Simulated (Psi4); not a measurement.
Run report: BBr$_{2}$F, property calculation

The run: property calculation of BBr$_{2}$F. Method and program: PBE0/cc-pVQZ, RKS (Psi4 1.11).

The geometry comes from this level: PBE0-D4/def2-TZVP.

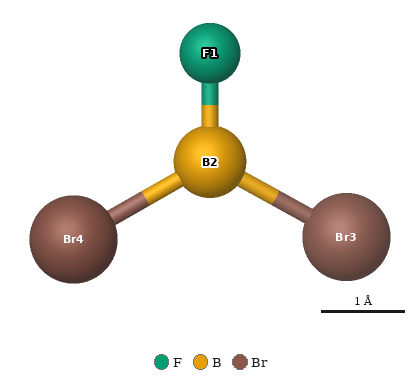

*The structure (ball-and-stick view, seen at an oblique angle; atoms are numbered from 1 in the order of the input).*

Bond lengths as drawn: B–Br 1.90 Å and B–F 1.31 Å.

## Input (run.py)
```python
import psi4

psi4.set_memory(1600000000)
psi4.set_num_threads(1)
psi4.core.set_output_file('bbr2f.out', False)

mol = psi4.geometry("""
F      2.48791893     0.88053679     0.68855951
B      0.23425045     0.08271331     0.06455304
Br    -0.91281331    -3.07915754     1.32554839
Br    -1.80935607     2.11590744    -2.07866094
units au
symmetry c1
""")

psi4.set_options({
    'basis': 'cc-pVQZ',
    'puream': True,
    'scf_type': 'df',
    'dft_radial_points': 99,
    'dft_spherical_points': 590,
    'df_basis_scf': 'def2-universal-jkfit',
})

e_tot, wfn = psi4.energy('pbe0', return_wfn=True)
psi4.oeprop(wfn, 'DIPOLE', 'QUADRUPOLE', 'MULLIKEN_CHARGES', 'LOWDIN_CHARGES')
print(f'pbe0 energy: {e_tot:.10f} Eh')
```

Run on 1 thread of Intel Xeon @ 2.70GHz, 189 GiB of memory available, shared host.

Command:
```bash
python run.py
```

## The program's output
```
=> Loading Basis Set <=

    Name: CC-PVQZ
    Role: ORBITAL
    Keyword: BASIS

         ---------------------------------------------------------
                                   SCF
                              RKS Reference
                        1 Threads,   1525 MiB Core
         ---------------------------------------------------------

  ==> Geometry <==

    Molecular point group: c1
    Full point group: C1

    Geometry (in Bohr), charge = 0, multiplicity = 1:

       Center              X                  Y                   Z               Mass
    ------------   -----------------  -----------------  -----------------  -----------------
         F            3.366218601582     1.191318972597     0.931538162145    18.998403162730
         B            1.112550121582     0.393495492597     0.307531692145    11.009305360000
         BR          -0.034513638418    -2.768375357403     1.568527042145    78.918337600000
         BR          -0.931056398418     2.426689622597    -1.835682287855    78.918337600000

  Running in c1 symmetry.

  Rotational constants: A =      0.18853  B =      0.03874  C =      0.03214 [cm^-1]
  Rotational constants: A =   5651.94687  B =   1161.39198  C =    963.42277 [MHz]
  Nuclear repulsion =  430.663016925350576

  Charge       = 0
  Multiplicity = 1
  Electrons    = 84
  Nalpha       = 42
  Nbeta        = 42

  ==> Algorithm <==

  SCF Algorithm Type is DF.
  DIIS enabled.
  MOM disabled.
  Fractional occupation disabled.
  Guess Type is SAD.
  Energy threshold   = 1.00e-06
  Density threshold  = 1.00e-06
  Integral threshold = 1.00e-12

  ==> Primary Basis <==

  Basis Set: CC-PVQZ
    Blend: CC-PVQZ
    Number of shells: 70
    Number of basis functions: 246
    Number of Cartesian functions: 308
    Spherical Harmonics?: true
    Max angular momentum: 4

  ==> DFT Potential <==

   => LibXC <=

    Version 7.1.2

   => Composite Functional: PBE0 <=

    PBE0 Hyb-GGA Exchange-Correlation Functional

    Deriv               =              1
    GGA                 =           TRUE
    Meta                =          FALSE

    Exchange Hybrid     =           TRUE
    MP2 Hybrid          =          FALSE

   => Exchange Functionals <=

    0.7500   Perdew, Burke & Ernzerhof

   => Exact (HF) Exchange <=

    0.2500               HF

   => Correlation Functionals <=

    1.0000   Perdew, Burke & Ernzerhof

   => LibXC Density Thresholds  <==

    XC_HYB_GGA_XC_PBEH:  1.00E-15

   => Molecular Quadrature <=

    Radial Scheme          =       TREUTLER
    Pruning Scheme         =           NONE
    Nuclear Scheme         =       TREUTLER

    Blocking Scheme        =         OCTREE
    BS radius alpha        =              1
    Pruning alpha          =              1
    Radial Points          =             99
    Spherical Points       =            590
    Total Points           =         220487
    Total Blocks           =           1710
    Max Points             =            256
    Max Functions          =            244
    Weights Tolerance      =       1.00E-15

   => Loading Basis Set <=

    Name: DEF2-UNIVERSAL-JKFIT
    Role: JKFIT
    Keyword: DF_BASIS_SCF

  ==> Integral Setup <==

  DFHelper Memory: AOs need 0.321 GiB; user supplied 0.321 GiB.
  SCF_SUBTYPE=INCORE selected. In-core MEM_DF algorithm will be used.
  Using in-core AOs.

  ==> MemDFJK: Density-Fitted J/K Matrices <==

    J tasked:                   Yes
    K tasked:                   Yes
    wK tasked:                   No
    Memory [MiB]:               328
    Algorithm:                 Core
    Schwarz Cutoff:           1E-12
    Mask sparsity (%):       1.9730
    Fitting Condition:        1E-10

   => Auxiliary Basis Set <=

  Basis Set: DEF2-UNIVERSAL-JKFIT
    Blend: DEF2-UNIVERSAL-JKFIT
    Number of shells: 170
    Number of basis functions: 684
    Number of Cartesian functions: 924
    Spherical Harmonics?: true
    Max angular momentum: 5

  Cached 50.0% of DFT collocation blocks in 0.585 [GiB].

  Minimum eigenvalue in the overlap matrix is 2.8143226868E-04.
  Reciprocal condition number of the overlap matrix is 4.6527426657E-05.
    Using symmetric orthogonalization.

  ==> Pre-Iterations <==

  SCF Guess: Superposition of Atomic Densities via on-the-fly atomic UHF (no occupation information).

   -------------------------
    Irrep   Nso     Nmo
   -------------------------
     A        246     246
   -------------------------
    Total     246     246
   -------------------------

  ==> Iterations <==

                           Total Energy        Delta E     RMS |[F,P]|

   @DF-RKS iter SAD: -5269.45862103836589   -5.26946e+03   0.00000e+00
   @DF-RKS iter   1: -5271.94167858287983   -2.48306e+00   8.65626e-03 DIIS/ADIIS
   @DF-RKS iter   2: -5272.03368954867892   -9.20110e-02   7.95823e-03 DIIS/ADIIS
   @DF-RKS iter   3: -5272.55817831957302   -5.24489e-01   5.56535e-04 DIIS/ADIIS
   @DF-RKS iter   4: -5272.56382048124851   -5.64216e-03   2.74533e-04 DIIS/ADIIS
   @DF-RKS iter   5: -5272.56563577586803   -1.81529e-03   2.60163e-05 DIIS
   @DF-RKS iter   6: -5272.56565466370012   -1.88878e-05   5.63939e-06 DIIS
   @DF-RKS iter   7: -5272.56565542638691   -7.62687e-07   2.08556e-06 DIIS
   @DF-RKS iter   8: -5272.56565552396842   -9.75815e-08   6.54037e-07 DIIS
  Energy and wave function converged.

  ==> Post-Iterations <==

   Electrons on quadrature grid:
      Ntotal   =   83.9999991994 ; deviation = -8.006e-07

    Orbital Energies [Eh]
    ---------------------

    Doubly Occupied:

       1A   -483.289400     2A   -483.289398     3A    -62.686709
       4A    -62.686706     5A    -56.459686     6A    -56.459684
       7A    -56.458030     8A    -56.458028     9A    -56.457365
      10A    -56.457363    11A    -24.815298    12A     -8.803637
      13A     -8.803634    14A     -6.940111    15A     -6.610905
      16A     -6.610902    17A     -6.605197    18A     -6.605194
      19A     -6.603162    20A     -6.603160    21A     -2.698234
      22A     -2.698228    23A     -2.696642    24A     -2.696639
      25A     -2.695038    26A     -2.695034    27A     -2.690266
      28A     -2.690262    29A     -2.690153    30A     -2.690150
      31A     -1.291419    32A     -0.844867    33A     -0.817419
      34A     -0.609721    35A     -0.527408    36A     -0.519681
      37A     -0.487615    38A     -0.393126    39A     -0.363567
      40A     -0.349824    41A     -0.332706    42A     -0.317570

    Virtual:

      43A     -0.050576    44A      0.005507    45A      0.053949
      46A      0.067955    47A      0.090551    48A      0.096711
      49A      0.122334    50A      0.143625    51A      0.162605
      52A      0.168887    53A      0.179309    54A      0.183448
      55A      0.195000    56A      0.208814    57A      0.218201
      58A      0.224580    59A      0.266725    60A      0.273078
      61A      0.312459    62A      0.377480    63A      0.384301
      64A      0.397905    65A      0.410439    66A      0.439996
      67A      0.455358    68A      0.494216    69A      0.519386
      70A      0.526846    71A      0.534194    72A      0.614656
      73A      0.622265    74A      0.670581    75A      0.695905
      76A      0.735842    77A      0.769953    78A      0.797944
      79A      0.823174    80A      0.849434    81A      0.850214
      82A      0.897832    83A      0.906365    84A      0.907184
      85A      0.917551    86A      0.922983    87A      0.937737
      88A      0.955300    89A      0.958106    90A      0.973451
      91A      0.983683    92A      0.989596    93A      0.989907
      94A      1.025475    95A      1.039982    96A      1.055931
      97A      1.066019    98A      1.110401    99A      1.129806
     100A      1.132374   101A      1.152540   102A      1.166839
     103A      1.182315   104A      1.190592   105A      1.198675
     106A      1.219097   107A      1.259539   108A      1.279994
     109A      1.294114   110A      1.370990   111A      1.379566
     112A      1.450165   113A      1.505988   114A      1.537361
     115A      1.619159   116A      1.643850   117A      1.692725
     118A      1.701343   119A      1.708615   120A      1.751948
     121A      1.762441   122A      1.869111   123A      1.880234
     124A      2.035018   125A      2.092531   126A      2.100199
     127A      2.108350   128A      2.141359   129A      2.338245
     130A      2.393263   131A      2.569295   132A      2.571331
     133A      2.576366   134A      2.603100   135A      2.603505
     136A      2.612617   137A      2.677657   138A      2.678397
     139A      2.681581   140A      2.683596   141A      2.693206
     142A      2.695173   143A      2.707039   144A      2.710280
     145A      2.710850   146A      2.755352   147A      2.758547
     148A      2.761300   149A      2.778826   150A      2.782705
     151A      2.804871   152A      2.810448   153A      2.881134
     154A      2.908107   155A      2.974551   156A      3.033396
     157A      3.058640   158A      3.097774   159A      3.104550
     160A      3.179415   161A      3.198209   162A      3.199154
     163A      3.212725   164A      3.238521   165A      3.239577
     166A      3.252825   167A      3.267249   168A      3.330621
     169A      3.333377   170A      3.340748   171A      3.343419
     172A      3.382649   173A      3.383552   174A      3.422063
     175A      3.427437   176A      3.441227   177A      3.456365
     178A      3.497305   179A      3.533368   180A      3.557193
     181A      3.585928   182A      3.605109   183A      3.619768
     184A      3.650831   185A      3.735157   186A      3.752987
     187A      3.761498   188A      3.780620   189A      3.847088
     190A      3.918421   191A      3.967457   192A      3.971282
     193A      4.029285   194A      4.163604   195A      4.202235
     196A      4.213275   197A      4.329361   198A      4.365927
     199A      4.504247   200A      4.541388   201A      4.646605
     202A      4.682526   203A      4.739119   204A      4.755889
     205A      4.841843   206A      4.995628   207A      5.063528
     208A      5.294935   209A      5.379452   210A      5.530619
     211A      5.538343   212A      5.562511   213A      5.584639
     214A      5.806166   215A      6.061805   216A      6.186119
     217A      6.341664   218A      6.962810   219A     11.372240
     220A     11.372317   221A     11.430277   222A     11.430584
     223A     11.632335   224A     11.655080   225A     11.745860
     226A     11.768369   227A     11.859574   228A     12.653468
     229A     12.959261   230A     13.138962   231A     13.294857
     232A     13.361645   233A     14.564818   234A     14.594566
     235A     14.617661   236A     14.900960   237A     14.937184
     238A     15.400709   239A     15.555341   240A     15.902981
     241A     15.983238   242A     16.101319   243A     16.173493
     244A     16.303712   245A     17.110268   246A     53.361334

    Final Occupation by Irrep:
              A
    DOCC [    42 ]
    NA   [    42 ]
    NB   [    42 ]

  @DF-RKS Final Energy: -5272.56565552396842

   => Energetics <=

    Nuclear Repulsion Energy =            430.6630169253505755
    One-Electron Energy =               -8195.8246264718582097
    Two-Electron Energy =                2640.8299647164476482
    DFT Exchange-Correlation Energy =    -148.2340106939086297
    Empirical Dispersion Energy =           0.0000000000000000
    VV10 Nonlocal Energy =                  0.0000000000000000
    Total Energy =                      -5272.5656555239684167

Computation Completed

Properties will be evaluated at   0.000000,   0.000000,   0.000000 [a0]

Properties computed using the SCF density matrix

 Multipole Moments:

 ------------------------------------------------------------------------------------
     Multipole            Electronic (a.u.)      Nuclear  (a.u.)        Total (a.u.)
 ------------------------------------------------------------------------------------

 L = 1.  Multiply by 2.5417464519 to convert [e a0] to [Debye]
 Dipole X            :         -2.1741270            2.0637667           -0.1103602
 Dipole Y            :         -0.7695061            0.7303475           -0.0391586
 Dipole Z            :         -0.6016959            0.5710683           -0.0306276
 Magnitude           :                                                    0.1210406

 ------------------------------------------------------------------------------------

	total time  =         48 seconds =       0.80 minutes

Properties will be evaluated at   0.000000,   0.000000,   0.000000 [a0]
OEProp: No title given, name of density matrix used for the following properties is 'SCF density'

 Multipole Moments:

 ------------------------------------------------------------------------------------
     Multipole            Electronic (a.u.)      Nuclear  (a.u.)        Total (a.u.)
 ------------------------------------------------------------------------------------

 L = 1.  Multiply by 2.5417464519 to convert [e a0] to [Debye]
 Dipole X            :         -2.1741270            2.0637667           -0.1103602
 Dipole Y            :         -0.7695061            0.7303475           -0.0391586
 Dipole Z            :         -0.6016959            0.5710683           -0.0306276
 Magnitude           :                                                    0.1210406

 L = 2.  Multiply by 1.3450342976 to convert [e a0^2] to [Debye ang]
 Quadrupole XX       :       -174.1982586          138.5536902          -35.6445683
 Quadrupole XY       :         36.8962524          -37.4532587           -0.5570063
 Quadrupole XZ       :        -88.2764980           87.8571577           -0.4193403
 Quadrupole YY       :       -522.1254330          487.8927241          -34.2327089
 Quadrupole YZ       :        297.1041119         -297.2987035           -0.1945916
 Quadrupole ZZ       :       -246.5285897          212.3329779          -34.1956119
 Traceless XX        :        140.0858352         -141.0394405           -0.9536053
 Traceless YY        :       -207.8413393          208.2995934            0.4582541
 Traceless ZZ        :         67.7555040          -67.2601529            0.4953512

 ------------------------------------------------------------------------------------
  Mulliken Charges: (a.u.)
   Center  Symbol    Alpha    Beta     Spin     Total
       1     F     4.62263  4.62263  0.00000 -0.24526
       2     B     2.35446  2.35446  0.00000  0.29108
       3    BR    17.51145 17.51145  0.00000 -0.02290
       4    BR    17.51146 17.51146  0.00000 -0.02291

   Total alpha = 42.00000, Total beta = 42.00000, Total charge =  0.00000

  Lowdin Charges: (a.u.)
   Center  Symbol    Alpha    Beta     Spin     Total
       1     F     4.13694  4.13694  0.00000  0.72611
       2     B     3.50576  3.50576  0.00000 -2.01151
       3    BR    17.17864 17.17864  0.00000  0.64272
       4    BR    17.17866 17.17866  0.00000  0.64268

  Total alpha = 42.00000, Total beta = 42.00000, Total charge =  0.00000
```

## Standard output
```
pbe0 energy: -5272.5656555240 Eh
```

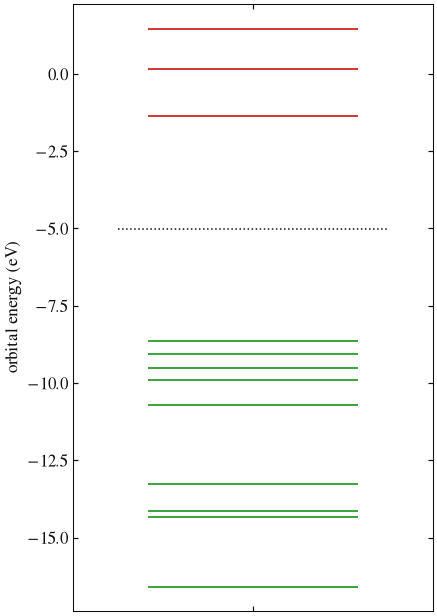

*Orbital energies near the frontier; the dotted line parts filled from empty levels, and levels within 0.02 eV of each other stand side by side.*

Highest filled −8.64 eV, lowest empty −1.38 eV, 7.26 eV apart.

## Summary

```csv
quantity,value
outcome,converged
total energy,−5272.565656 hartree
basis functions,246
HOMO,−8.64 eV
LUMO,−1.38 eV
dipole moment,0.31 D
wall time,50 s
peak memory,1.5 GiB
```
